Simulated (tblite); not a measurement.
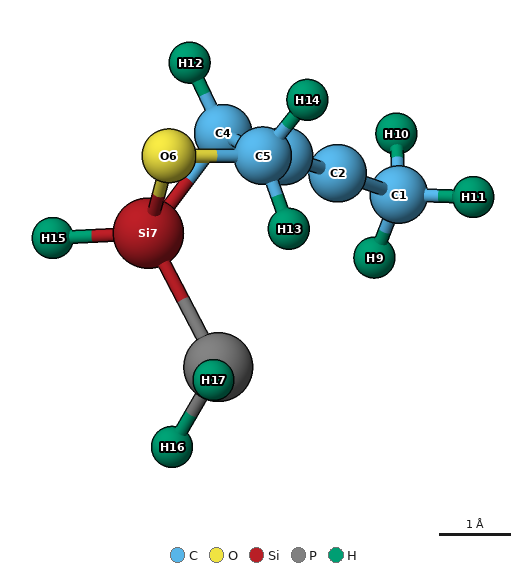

C5H9OPSi, before the relaxation. Style: ball-and-stick. Shown from a free direction.

Method: GFN2-xTB geometry optimisation, gas phase (tblite 0.8.0).

```xyz
17

C    -3.1335   -1.0597   -0.5567
C    -1.9983   -0.3789    0.0843
C    -1.0393    0.1653    0.6472
C     0.0528    0.8349    1.3038
C     0.9069    1.6634    0.4093
O     1.9042    1.5400    1.3916
Si    1.6018   -0.1563    1.2775
P     2.3183   -0.8648   -0.6656
H    -2.9316   -2.1266   -0.6691
H    -4.0578   -0.9522    0.0963
H    -3.4007   -0.5376   -1.4941
H    -0.1952    1.3578    2.2497
H     1.2963    1.1445   -0.4897
H     0.5308    2.6804    0.2544
H     1.9480   -0.9484    2.4328
H     2.6885   -2.2790   -0.6331
H     3.5017   -0.0709   -0.9991
```

Predict the outcome.

Answer. H13 moves most after the best rigid fit: 1.81 Å. Largest moves by element: H 1.81 Å, O 1.12 Å, P 0.68 Å, C 0.57 Å, Si 0.56 Å. Near-neighbour distances that change, for instance: C4–O6 1.983 → 2.287 Å, C4–Si7 1.839 → 1.927 Å, P8–H16 1.462 → 1.385 Å, O6–Si7 1.727 → 1.655 Å. Among the angles between lasting bonds that change: Si7–P8–H16 112.1° → 94.1°, H16–P8–H17 109.0° → 92.6°, C4–C5–O6 86.5° → 101.1°. Among other motions, torsion angles change about C5–O6 by about 55°, C4–C5 by about 55°, C4–Si7 by about 50°. After 119 geometry steps the energy has fallen by 2.682 eV.

Final geometry:

```xyz
17

C    -2.8808   -1.0761   -0.7417
C    -1.8215   -0.4377    0.0095
C    -0.9685    0.0989    0.6619
C     0.1223    0.7168    1.3605
C     0.6109    2.0295    0.7360
O     1.9084    1.6491    0.2775
Si    1.8828    0.1041    0.8704
P     1.9355   -1.4137   -0.7641
H    -2.6246   -2.1184   -0.9308
H    -3.8177   -1.0372   -0.1856
H    -3.0155   -0.5683   -1.6965
H    -0.0921    0.8020    2.4241
H     0.0131    2.3620   -0.1135
H     0.7118    2.8426    1.4564
H     2.8071   -0.0190    2.0068
H     1.9039   -2.4927    0.1031
H     3.3178   -1.4300   -0.8345
```

The end point in the same view:

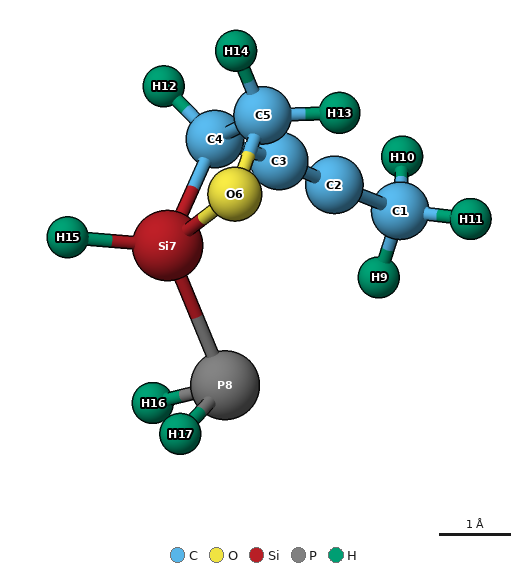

The GFN2-xTB geometry optimisation behind this (17 atoms in its input) took 1.8 s (wall time) on one thread of Arm Neoverse N1, with a peak memory of 0.18 GiB. The host was shared with other jobs.
